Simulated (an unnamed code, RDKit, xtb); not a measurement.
# CH4AgSSi: from the formula to a structure, part 2 of 2

Only the formula CH4AgSSi is given (odd number of electrons). Aim: find the structure of lowest free energy at 298.15 K, then its properties.

xtb, the unnamed code and PySCF; isolated molecules.

### Step 9. The final energy

Single points at CCSD(T)/def2-SVP + MP2/def2-TZVPP - MP2/def2-SVP on the refined geometries decide the order.

c817a, CCSD(T)/def2-SVP:

Contents of input.yaml:

```yaml
crystal:
  periodic: [false, false, false]
  atoms:
    - symbol: C
      position_ang: [1.055600, -0.592350, 1.751106]
    - symbol: Ag
      position_ang: [-0.776645, -1.004141, -1.410528]
    - symbol: S
      position_ang: [0.228730, -3.216331, -0.306350]
    - symbol: Si
      position_ang: [-0.259144, -1.599883, 0.880623]
    - symbol: H
      position_ang: [1.939839, -0.451112, 1.113078]
    - symbol: H
      position_ang: [1.370431, -1.124765, 2.665957]
    - symbol: H
      position_ang: [0.662534, 0.391803, 2.052425]
    - symbol: H
      position_ang: [-1.494636, -1.661394, 1.723111]
basis:
  gaussian:
    orbitals: def2-SVP
magnetization:
  spin_polarized: true
  initial_magnetization: 1
correlation:
  method: ccsd_t
  frozen_orbitals: {Ag: 0, Si: 5, C: 1, S: 5, H: 0}
scf:
  omitted_lower_state_checks: [cluster_reference]
```

On the command line:

```sh
$ dft run input.yaml --threads 2 --pin off --max-ram 4350MiB --events-out events.jsonl --progress --plain --runs-dir runs
```

Standard output (excerpt; [...] marks lines left out):

```text
Warning: RAYON_NUM_THREADS=2 ignored (pool sized by the plan → 2); use --threads N
Functional definition: HF
  name "HF"
[...]
1008 factors; integrals over basis functions are off by at most 1.2e-3 eV
[...]
mean field -23742.40223619 eV, -872.5171890017 hartree, gradient 6.5e-6 eV, S^2 0.778245; 2 other end points of the search recorded, 0 dependent functions left out
11 core orbitals not correlated, not the lowest: weight in the atoms' cores, before any rotation towards them, 1.000 or more for the frozen orbitals, at most 0.000 for the correlated occupied ones
reference -23742.40223619 eV, -872.5171890017 hartree; 19, 18 occupied and 71, 72 virtual orbitals, 1008 factors
second order -19.22206340 eV of doubles, -0.00000000 eV of singles
cycle   1  -19.22728639 eV  change   -5.2e-3 eV  update   1.3e-1
[...]
cycle  13  -19.89640935 eV  change   -1.5e-6 eV  update   2.9e-5
perturbative correction -0.68513629 eV, -0.0251782943 hartree
Total energy: -23762.98378183 eV, -873.2735468532 hartree
Checks for a lower state left out: cluster_reference
```

It took 18 s on 2 threads of AMD EPYC 9B45 (Zen 5), shared host; peak memory 1 GiB.

### Step 10. c817a at MP2/def2-TZVPP

Contents of input.yaml:

```yaml
crystal:
  periodic: [false, false, false]
  atoms:
    - {symbol: C, position_ang: [1.055600, -0.592350, 1.751106]}
    - {symbol: Ag, position_ang: [-0.776645, -1.004141, -1.410528]}
    - {symbol: S, position_ang: [0.228730, -3.216331, -0.306350]}
    - {symbol: Si, position_ang: [-0.259144, -1.599883, 0.880623]}
    - {symbol: H, position_ang: [1.939839, -0.451112, 1.113078]}
    - {symbol: H, position_ang: [1.370431, -1.124765, 2.665957]}
    - {symbol: H, position_ang: [0.662534, 0.391803, 2.052425]}
    - {symbol: H, position_ang: [-1.494636, -1.661394, 1.723111]}
basis:
  gaussian:
    orbitals: def2-TZVPP
total_charge: 0
magnetization:
  spin_polarized: true
  initial_magnetization: 1
correlation:
  method: mp2
  frozen_orbitals: {Ag: 0, Si: 5, C: 1, S: 5, H: 0}
```

On the command line:

```sh
$ dft run input.yaml --threads 2 --pin off --max-ram 4350MiB --events-out events.jsonl --progress --plain --runs-dir runs
```

Standard output:

```text
Warning: RAYON_NUM_THREADS=2 ignored (pool sized by the plan → 2); use --threads N
[... 2 set-up lines as earlier in the session ...]
  exchange = exact_x
  correlation = 0
1365 factors; integrals over basis functions are off by at most 1.0e-3 eV
mean field evaluation 1: about -23747.5369 eV, gradient 2.7e1 eV
mean field evaluation 2: about -23747.5443 eV, gradient 2.7e1 eV
mean field evaluation 4: about -23750.9396 eV, gradient 3.0e0 eV
mean field evaluation 8: about -23751.1061 eV, gradient 4.0e-1 eV
mean field evaluation 16: about -23751.1210 eV, gradient 2.9e-6 eV
mean field -23751.12100034 eV, -872.8375976746 hartree, gradient 3.4e-6 eV, S^2 0.783260; 1 other end points of the search recorded, 0 dependent functions left out
11 core orbitals not correlated, not the lowest: weight in the atoms' cores, before any rotation towards them, 1.000 or more for the frozen orbitals, at most 0.000 for the correlated occupied ones
reference -23751.12100034 eV, -872.8375976746 hartree; 19, 18 occupied and 197, 198 virtual orbitals, 1365 factors
second order -31.14399498 eV of doubles, -0.00000000 eV of singles
Total energy: -23782.26499532 eV, -873.9821183799 hartree
```

Run time: 4.5 s. Hardware: 2 threads of AMD EPYC 9B45 (Zen 5), shared host; peak memory 0.62 GiB.

### Step 11. c684b at CCSD(T)/def2-SVP

Contents of input.yaml:

```yaml
basis:
  gaussian: {orbitals: def2-SVP}
crystal:
  periodic: [false, false, false]
  atoms:
    - symbol: C
      position_ang: [-0.145844, 0.643004, -1.139180]
    - symbol: Ag
      position_ang: [-2.380216, 0.229196, 1.690820]
    - symbol: S
      position_ang: [-0.594471, 3.359064, 0.387528]
    - symbol: Si
      position_ang: [-1.528143, 1.476142, -0.145117]
    - symbol: H
      position_ang: [0.158183, 1.280160, -1.986655]
    - symbol: H
      position_ang: [-0.484250, -0.326550, -1.536515]
    - symbol: H
      position_ang: [0.743459, 0.464740, -0.511229]
    - symbol: H
      position_ang: [-1.656782, 3.853907, 1.060807]
scf: {omitted_lower_state_checks: [cluster_reference]}
correlation: {method: ccsd_t, frozen_orbitals: {Ag: 0, Si: 5, C: 1, S: 5, H: 0}}
magnetization: {spin_polarized: true, initial_magnetization: 1}
```

On the command line:

```sh
$ dft run input.yaml --threads 2 --pin off --max-ram 4350MiB --events-out events.jsonl --progress --plain --runs-dir runs
```

Standard output (excerpt; [...] marks lines left out):

```text
Warning: RAYON_NUM_THREADS=2 ignored (pool sized by the plan → 2); use --threads N
[... 2 set-up lines as earlier in the session ...]
[...]
1010 factors; integrals over basis functions are off by at most 9.3e-4 eV
[...]
mean field -23742.04971240 eV, -872.5042339913 hartree, gradient 3.0e-6 eV, S^2 0.784966; 3 other end points of the search recorded, 0 dependent functions left out
11 core orbitals not correlated, not the lowest: weight in the atoms' cores, before any rotation towards them, 1.000 or more for the frozen orbitals, at most 0.000 for the correlated occupied ones
reference -23742.04971240 eV, -872.5042339913 hartree; 19, 18 occupied and 71, 72 virtual orbitals, 1010 factors
second order -19.17720191 eV of doubles, -0.00000000 eV of singles
cycle   1  -19.24598421 eV  change   -6.9e-2 eV  update   1.3e-1
[...]
cycle  13  -19.91265454 eV  change   -4.4e-6 eV  update   3.9e-5
perturbative correction -0.66762198 eV, -0.0245346553 hartree
Total energy: -23762.62998892 eV, -873.2605452035 hartree
Checks for a lower state left out: cluster_reference
```

It took 18 s on 2 threads of AMD EPYC 9B45 (Zen 5), shared host; peak memory 1 GiB.

### Step 12. Putting it together

Energies in kcal/mol from c817a; G adds the thermal terms to the CCSD(T)/def2-SVP + MP2/def2-TZVPP - MP2/def2-SVP energy. The columns left of the relaxed level are at the tight-binding geometries.

```csv
label,SMILES,spin,GFN2-xTB,HF/STO-3G,r2SCAN-D4/def2-SVP,"r2SCAN-D4/def2-SVP, relaxed",HF/def2-SVP,MP2/def2-SVP,CCSD(T)/def2-SVP + MP2/def2-TZVPP - MP2/def2-SVP,G,share at equilibrium,T1
c817a,[CH3][SiH]1[S][Ag]1 ‡,doublet,0.0,0.0,0.0,0.0,0.0,0.0,0.0,0.0,100.0 %,0.025
c684b,C[Si](S)[Ag],doublet,2.1,21.1,0.3,7.4,8.1,9.2,7.6,7.3,< 0.1 %,0.023
c727a,C[Si](S)[Ag],doublet,2.7,22.2,2.3,9.3,9.6,11.0,9.1,8.3,< 0.1 %,0.023
```

‡ marks the bonded skeleton alone, with all bonds drawn single: no Lewis structure was assigned that passes a check against the bond lengths.

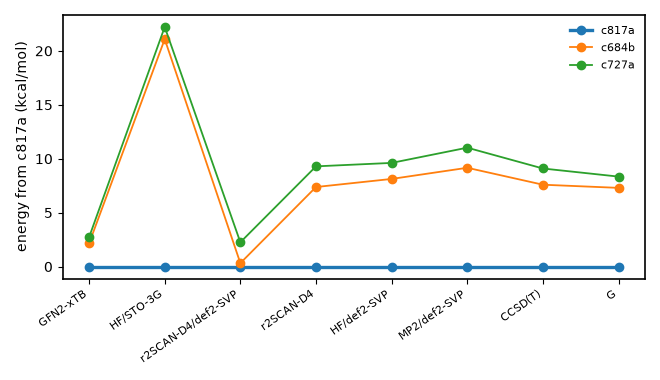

The finalists at each level, measured from c817a.

Lowest found: c817a, `[CH3][SiH]1[S][Ag]1` ‡, a doublet of point group C1. Bond lengths: Ag2–S3 2.669 Å, C1–Si4 1.871 Å, Ag2–Si4 2.423 Å, S3–Si4 2.064 Å, C1–H5 1.100 Å, C1–H6 1.104 Å, C1–H7 1.102 Å, Si4–H8 1.497 Å. Some angles: Ag2–S3–Si4 60.0°, S3–Ag2–Si4 47.5°, C1–Si4–Ag2 117.2°, C1–Si4–S3 121.5°, Ag2–Si4–S3 72.5°, C1–Si4–H8 109.9°, Ag2–Si4–H8 111.5°, S3–Si4–H8 119.1°, Si4–C1–H5 111.4°, Si4–C1–H6 109.0°.

```xyz
8

C     1.0556   -0.5924    1.7511
Ag   -0.7766   -1.0041   -1.4105
S     0.2287   -3.2163   -0.3064
Si   -0.2591   -1.5999    0.8806
H     1.9398   -0.4511    1.1131
H     1.3704   -1.1248    2.6660
H     0.6625    0.3918    2.0524
H    -1.4946   -1.6614    1.7231
```

‡ marks the bonded skeleton alone, with all bonds drawn single: no Lewis structure was assigned that passes a check against the bond lengths.

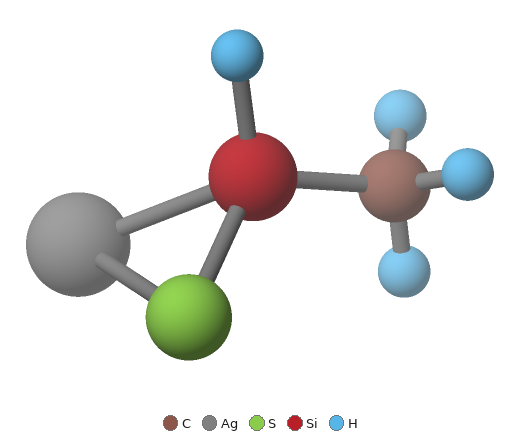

The lowest structure found, seen from a chosen angle (carbon brown, silver grey, sulfur green, silicon red, hydrogen blue).

### Step 13. Density, orbitals and dipole (PBE0/def2-TZVPD)

Contents of input.yaml:

```yaml
crystal:
  periodic: [false, false, false]
  atoms:
    - {symbol: C, position_ang: [1.055600, -0.592350, 1.751106]}
    - {symbol: Ag, position_ang: [-0.776645, -1.004141, -1.410528]}
    - {symbol: S, position_ang: [0.228730, -3.216331, -0.306350]}
    - {symbol: Si, position_ang: [-0.259144, -1.599883, 0.880623]}
    - {symbol: H, position_ang: [1.939839, -0.451112, 1.113078]}
    - {symbol: H, position_ang: [1.370431, -1.124765, 2.665957]}
    - {symbol: H, position_ang: [0.662534, 0.391803, 2.052425]}
    - {symbol: H, position_ang: [-1.494636, -1.661394, 1.723111]}
basis:
  gaussian: {orbitals: def2-TZVPD}
magnetization: {spin_polarized: true, initial_magnetization: 1}
hamiltonian: {xc: {name: PBE0}}
output: {forces: true, orbitals: {seedname: orbitals}}
```

On the command line:

```sh
$ dft run input.yaml --threads 2 --pin off --max-ram 4350MiB --events-out events.jsonl --progress --plain --runs-dir runs
```

Standard output (excerpt; [...] marks lines left out):

```text
Warning: RAYON_NUM_THREADS=2 ignored (pool sized by the plan → 2); use --threads N
Functional definition: PBE0
  name "PBE0"
[...]
1375 factors; their error is unknown
[...]
mean field -23808.33145123 eV, -874.9400429659 hartree, gradient 3.3e-5 eV, S^2 0.758442; 0 other end points of the search recorded, 0 dependent functions left out
[...]
reference -23808.33149974 eV, -874.9400447489 hartree; 30, 29 occupied and 172, 173 virtual orbitals, 1375 factors
Total energy: -23808.33149974 eV, -874.9400447489 hartree
Atom 0 at     1.055600    -0.592350     1.751106 Å, force     0.150769     0.058087     0.127301 eV/Å
Atom 1 at    -0.776645    -1.004141    -1.410528 Å, force    -0.010154    -0.035640    -0.098980 eV/Å
Atom 2 at     0.228730    -3.216331    -0.306350 Å, force    -0.106889     0.305529     0.185752 eV/Å
Atom 3 at    -0.259144    -1.599883     0.880623 Å, force     0.100160    -0.122991     0.017471 eV/Å
Atom 4 at     1.939839    -0.451112     1.113078 Å, force    -0.255105    -0.041143     0.166884 eV/Å
Atom 5 at     1.370431    -1.124765     2.665957 Å, force    -0.079148     0.134086    -0.237872 eV/Å
Atom 6 at     0.662534     0.391803     2.052425 Å, force     0.087867    -0.270696    -0.096612 eV/Å
Atom 7 at    -1.494636    -1.661394     1.723111 Å, force     0.112501    -0.027233    -0.063945 eV/Å
Dipole moment:    -0.086205     0.568076    -0.124896 e Å
```

Run time: 5.1 s. Hardware: 2 threads of AMD EPYC 9B45 (Zen 5), shared host; peak memory 0.75 GiB.

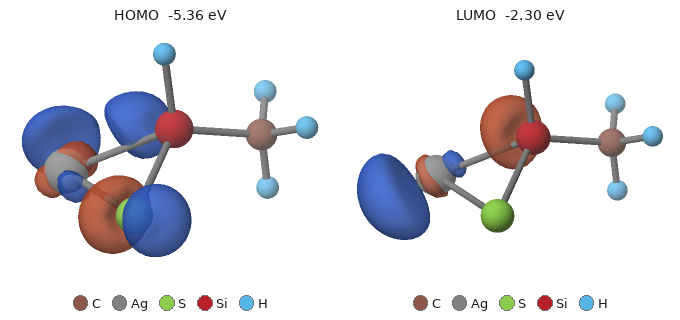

Frontier orbitals of this run (spin up), surfaces at ±0.2 Å^-3/2.

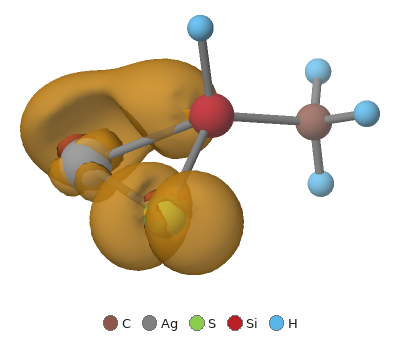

Spin density, surfaces at ±0.03 e/Å³.

### Step 14. Frequencies after a tight-binding relaxation (GFN2-xTB)

Contents of start.xyz:

```xyz
8
c817a
C      1.055600    -0.592350     1.751106
Ag    -0.776645    -1.004141    -1.410528
S      0.228730    -3.216331    -0.306350
Si    -0.259144    -1.599883     0.880623
H      1.939839    -0.451112     1.113078
H      1.370431    -1.124765     2.665957
H      0.662534     0.391803     2.052425
H     -1.494636    -1.661394     1.723111
```

On the command line:

```sh
$ xtb start.xyz --gfn 2 --ohess tight --uhf 1
```

Standard output (excerpt; [...] marks lines left out):

```text
* xtb version 6.7.1
[...]
          :  # basis functions                  38          :
[...]
          :  # electrons                        29          :
[...]
          :  Hamiltonian                  GFN2-xTB          :
[...]
          :  net charge                          0          :
          :  unpaired electrons                  1          :
[...]
   *** convergence criteria satisfied after 15 iterations ***
[...]
   *** GEOMETRY OPTIMIZATION CONVERGED AFTER 23 ITERATIONS ***
[...]
   *** convergence criteria satisfied after 3 iterations ***
[...]
         ::                     SUMMARY                     ::
         :::::::::::::::::::::::::::::::::::::::::::::::::::::
         :: total energy             -13.042041019574 Eh    ::
         :: gradient norm              0.000422023090 Eh/a0 ::
         :: HOMO-LUMO gap              2.461368588023 eV    ::
         ::.................................................::
         :: SCC energy               -13.125351338838 Eh    ::
         :: -> isotropic ES            0.028963209007 Eh    ::
         :: -> anisotropic ES         -0.001524387319 Eh    ::
         :: -> anisotropic XC         -0.012449593361 Eh    ::
         :: -> dispersion             -0.005906342963 Eh    ::
         :: repulsion energy           0.083310319265 Eh    ::
         :: add. restraining           0.000000000000 Eh    ::
         :: total charge               0.000000000000 e     ::
         :::::::::::::::::::::::::::::::::::::::::::::::::::::
[...]
        15        1.0000           -0.3204806              -8.7207 (HOMO)
        16                         -0.2300270              -6.2594 (LUMO)
[...]
     #   Z          covCN         q      C6AA      α(0)
     1   6 C        3.646    -0.193    24.690     7.141
     2  47 Ag       1.740     0.122   255.629    33.064
     3  16 S        1.726    -0.465   161.795    21.411
     4  14 Si       3.536     0.427   101.233    19.401
     5   1 H        0.925     0.046     2.371     2.408
     6   1 H        0.925     0.059     2.212     2.326
     7   1 H        0.925     0.034     2.524     2.484
     8   1 H        0.912    -0.030     3.644     2.986
[...]
          | TOTAL ENERGY              -13.042041019572 Eh   |
          | TOTAL ENTHALPY            -12.988389470175 Eh   |
          | TOTAL FREE ENERGY         -13.029840743785 Eh   |
          | GRADIENT NORM               0.000421967403 Eh/α |
[...]
```

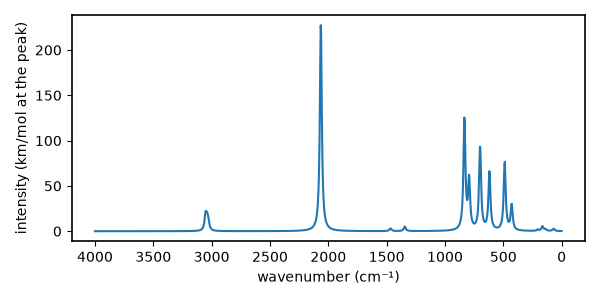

Harmonic infrared spectrum, unscaled, lines broadened by 10 cm⁻¹.

### Step 15. The cation at the same geometry (PBE0/def2-TZVPD)

Edit input.yaml of step 13 so:

```diff
@@ -13,4 +13,3 @@
   gaussian: {orbitals: def2-TZVPD}
-magnetization: {spin_polarized: true, initial_magnetization: 1}
+total_charge: 1
 hamiltonian: {xc: {name: PBE0}}
-output: {forces: true, orbitals: {seedname: orbitals}}
```

On the command line:

```sh
$ dft run input.yaml --threads 2 --pin off --max-ram 4350MiB --events-out events.jsonl --progress --plain --runs-dir runs
```

Standard output:

```text
Warning: RAYON_NUM_THREADS=2 ignored (pool sized by the plan → 2); use --threads N
[... 2 set-up lines as earlier in the session ...]
  parameter a = 0.25
  parameter kappa = 0.804
  parameter beta = 0.06672455060314922
  exchange = (1 - a)*pbe_x(kappa = kappa, mu = beta*pi^2/3) + a*exact_x
  correlation = pbe_c(beta = beta)
1375 factors; their error is unknown
mean field evaluation 1: about -23789.9644 eV, gradient 7.7e1 eV
mean field evaluation 2: about -23779.7459 eV, gradient 1.1e2 eV
mean field evaluation 4: about -23800.9114 eV, gradient 7.9e0 eV
mean field evaluation 8: about -23801.0889 eV, gradient 2.0e-1 eV
mean field evaluation 16: about -23801.1386 eV, gradient 2.9e-4 eV
mean field -23801.13859873 eV, -874.6757105120 hartree, gradient 2.6e-5 eV, S^2 0.000000; 0 other end points of the search recorded, 0 dependent functions left out
reference -23801.13864111 eV, -874.6757120694 hartree; 29, 29 occupied and 173, 173 virtual orbitals, 1375 factors
Total energy: -23801.13864111 eV, -874.6757120694 hartree
```

Run time: 1.8 s. Hardware: 2 threads of AMD EPYC 9B45 (Zen 5), shared host.

Difference from the parent: 7.19 eV. Only this spin of the product was run; a higher spin can lie lower.

### Step 16. The anion at the same geometry (PBE0/def2-TZVPD)

Edit input.yaml of step 15 so:

```diff
@@ -12,4 +12,8 @@
 basis:
-  gaussian: {orbitals: def2-TZVPD}
-total_charge: 1
-hamiltonian: {xc: {name: PBE0}}
+  gaussian:
+    orbitals: def2-TZVPD
+scf:
+  lower_state_search: off
+total_charge: -1
+hamiltonian:
+  xc: {name: PBE0}
```

On the command line:

```sh
$ dft run input.yaml --threads 2 --pin off --max-ram 4350MiB --events-out events.jsonl --progress --plain --runs-dir runs
```

Standard output (excerpt; [...] marks lines left out):

```text
Warning: RAYON_NUM_THREADS=2 ignored (pool sized by the plan → 2); use --threads N
[... 2 set-up lines as earlier in the session ...]
[...]
1375 factors; their error is unknown
[...]
mean field -23809.72184723 eV, -874.9911390766 hartree, gradient 4.0e-6 eV, S^2 0.000000; 0 other end points of the search recorded, 0 dependent functions left out
reference -23809.72188783 eV, -874.9911405685 hartree; 30, 30 occupied and 172, 172 virtual orbitals, 1375 factors
Total energy: -23809.72188783 eV, -874.9911405685 hartree
Checks for a lower state left out: stability, starts, cluster_reference, orbital_swaps, neighbouring_geometries, increment
```

Wall time 1.3 s (2 threads of AMD EPYC 9B45 (Zen 5), shared host).

Parent less the species with the added electron: 1.39 eV.

### Step 17. The quartet at the same geometry (PBE0/def2-TZVPD)

Edit input.yaml of step 16 so:

```diff
@@ -12,8 +12,4 @@
 basis:
-  gaussian:
-    orbitals: def2-TZVPD
-scf:
-  lower_state_search: off
-total_charge: -1
-hamiltonian:
-  xc: {name: PBE0}
+  gaussian: {orbitals: def2-TZVPD}
+magnetization: {spin_polarized: true, initial_magnetization: 3}
+hamiltonian: {xc: pbe0}
```

On the command line:

```sh
$ dft run input.yaml --threads 2 --pin off --max-ram 4350MiB --events-out events.jsonl --progress --plain --runs-dir runs
```

Standard output (excerpt; [...] marks lines left out):

```text
Warning: RAYON_NUM_THREADS=2 ignored (pool sized by the plan → 2); use --threads N
[... 7 set-up lines as earlier in the session ...]
1375 factors; their error is unknown
mean field evaluation 1: about -23798.0912 eV, gradient 3.9e1 eV
mean field evaluation 2: about -23776.9609 eV, gradient 7.6e1 eV
mean field evaluation 4: about -23804.9753 eV, gradient 3.8e0 eV
mean field evaluation 8: about -23805.0743 eV, gradient 2.7e-1 eV
mean field evaluation 16: about -23805.1249 eV, gradient 2.5e-3 eV
mean field evaluation 32: about -23805.1034 eV, gradient 1.8e0 eV
mean field -23805.12492261 eV, -874.8222052128 hartree, gradient 1.2e-5 eV, S^2 3.759658; 2 other end points of the search recorded, 0 dependent functions left out
reference -23805.12497110 eV, -874.8222069947 hartree; 31, 28 occupied and 171, 174 virtual orbitals, 1375 factors
Total energy: -23805.12497110 eV, -874.8222069947 hartree
```

It took 6.3 s on 2 threads of AMD EPYC 9B45 (Zen 5), shared host; peak memory 0.75 GiB.

It lies 3.21 eV above the doublet.

### Step 18. Results

What follows sums up all 2 parts.

```
                                                     quantity                                                                       value
                                       lowest structure found                                          [CH3][SiH]1[S][Ag]1 ‡, doublet, C1
                                                next finalist                             C[Si](S)[Ag], doublet, 7.3 kcal/mol higher in G
                    share at equilibrium, among the finalists                                                                     100.0 %
                                                       funnel  162 starts, 121 minima at GFN2-xTB, 17 screening runs, 6 relaxed, 3 ranked
harmonic wavenumbers, lowest and highest (r2SCAN-D4/def2-SVP)                                                            99 and 3164 cm⁻¹
                          rotational constants, same geometry                                                0.117, 0.05589, 0.04105 cm⁻¹
                              dipole moment (PBE0/def2-TZVPD)                                                                      2.82 D
         HOMO energy (highest over α and β) (PBE0/def2-TZVPD)                                                                    -5.36 eV
          LUMO energy (lowest over α and β) (PBE0/def2-TZVPD)                                                                    -2.99 eV
           vertical ionisation energy (to the singlet cation)                                                                     7.19 eV
                                   vertical electron affinity                                                                     1.39 eV
                                vertical quartet less doublet                                                                    +3.21 eV
```

The lowest structure found is `[CH3][SiH]1[S][Ag]1` ‡. Among the finalists first place is clear (7.3 kcal/mol); structures outside the list aren't covered. r2SCAN-D4/def2-SVP, r2SCAN-D4/def2-SVP, relaxed, HF/def2-SVP and MP2/def2-SVP already put its bonding pattern lowest among the structures in one piece; GFN2-xTB and HF/STO-3G favour the doublet [CH3][Si]1[S][AgH]1 ‡ (c806a, not a finalist). Spin-orbit coupling, which matters for elements this heavy, is left out. 8 minima inside the window were never screened. The search is not exhaustive (a finite list of starts, one conformer a finalist), so a lower isomer can't be ruled out. Patterns outside the rules of the enumeration were met only by chance.

‡ marks the bonded skeleton alone, with all bonds drawn single: no Lewis structure was assigned that passes a check against the bond lengths.
